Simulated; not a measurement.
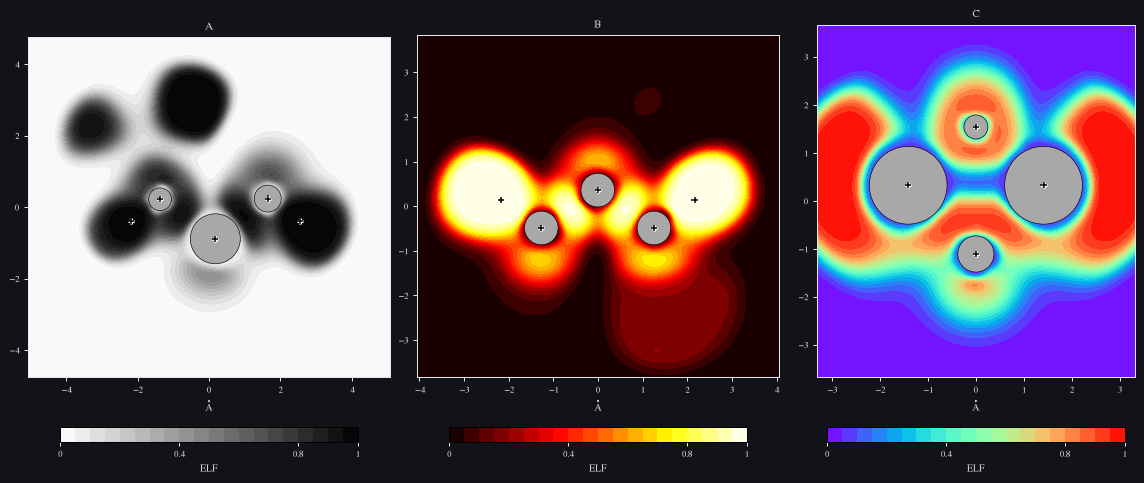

The ELF of 3 systems, each on a plane through atoms (crosses mark nuclei in the plane; grey discs cover the cores).

Method: isolated molecule in a Gaussian basis; Kohn-Sham density functional theory, functional PBE0.

System 1: CH2Al2F (charge +1), the plane of atoms C1, Al2 and F4. Geometry: B3LYP-D3(BJ)/def2-SVP.

```xyz
6

C     0.5598   -0.1735    0.6964
Al   -0.7788    0.3698   -0.7024
Al   -0.9321   -1.0096    1.7541
F    -2.0561   -0.4439    0.3813
H     1.3457   -0.8750    0.3515
H     1.0839    0.6638    1.1993
```

System 2: CH10NSi2 (SMILES C[SiH2][NH2+][SiH3]) (charge +1), the plane of atoms Si3, C1 and H5. Geometry: PBE0-D3(BJ)/def2-SVP.

```yaml
atoms:
  - { symbol: C, position_ang: [-2.8514, -1.5089, 1.6168] }
  - { symbol: N, position_ang: [-0.6917, -0.5066, -0.2342] }
  - { symbol: Si, position_ang: [-1.8075, -0.0322, 1.2333] }
  - { symbol: Si, position_ang: [0.3149, -2.0871, -0.0685] }
  - { symbol: H, position_ang: [-3.5428, -1.2378, 2.4320] }
  - { symbol: H, position_ang: [-2.2580, -2.3670, 1.9671] }
  - { symbol: H, position_ang: [-3.4662, -1.8184, 0.7576] }
  - { symbol: H, position_ang: [-0.7957, 0.3220, 2.2582] }
  - { symbol: H, position_ang: [-2.5346, 1.1464, 0.7029] }
  - { symbol: H, position_ang: [-0.0512, 0.2805, -0.4047] }
  - { symbol: H, position_ang: [-1.2629, -0.5618, -1.0878] }
  - { symbol: H, position_ang: [1.3259, -2.0061, -1.1471] }
  - { symbol: H, position_ang: [-0.6872, -3.1616, -0.2493] }
  - { symbol: H, position_ang: [0.8690, -2.0004, 1.3028] }
```

System 3: C4H9Cu, the plane of atoms C2, C3 and H12. Geometry: PBE0-D3(BJ)/def2-SVP.

```xyz
14

C    -2.4450    0.3603    0.5463
C    -1.3188    0.7288   -0.4110
C     0.0408    0.5087    0.2398
C    -1.4401    0.0068   -1.7439
Cu   -1.3053   -1.8929   -1.5644
H    -3.4332    0.5296    0.0906
H    -2.3820   -0.7108    0.8102
H    -2.3958    0.9437    1.4798
H    -1.4089    1.8170   -0.6151
H     0.1697   -0.5585    0.4951
H     0.8624    0.7865   -0.4389
H     0.1508    1.0954    1.1660
H    -2.4118    0.2060   -2.2280
H    -0.6442    0.3109   -2.4456
```

**Which map belongs to which system?**

Panel A is system 2, CH10NSi2: the plane holds C, N, Si and H. C–Si (1.85 Å): the ELF peaks at about 0.95 between the atoms: a shared electron pair. Panel B is system 3, C4H9Cu: the plane holds C and H. C–C (1.52 Å): the ELF peaks at about 0.95 between the atoms; a covalent bond. Panel C is system 1, CH2Al2F: the plane holds C, Al and F. Al–F (1.86 Å): the ELF peaks at about 0.85 in the valence shell of F, 0.5 Å from its nucleus, and is about 0.35 at the midpoint.

Run times: 3 timed runs behind this (inputs of 6 to 14 atoms) needed 6.6 to 9.6 s of wall time each, on 1 to 2 threads of various AMD EPYC and Intel Xeon processors. Launch command of the longest: `dft run input.yaml --threads 2 --pin off --max-ram 4350MiB --events-out events.jsonl --progress --plain --runs-dir runs`. The hosts were shared, and the program was a development build.
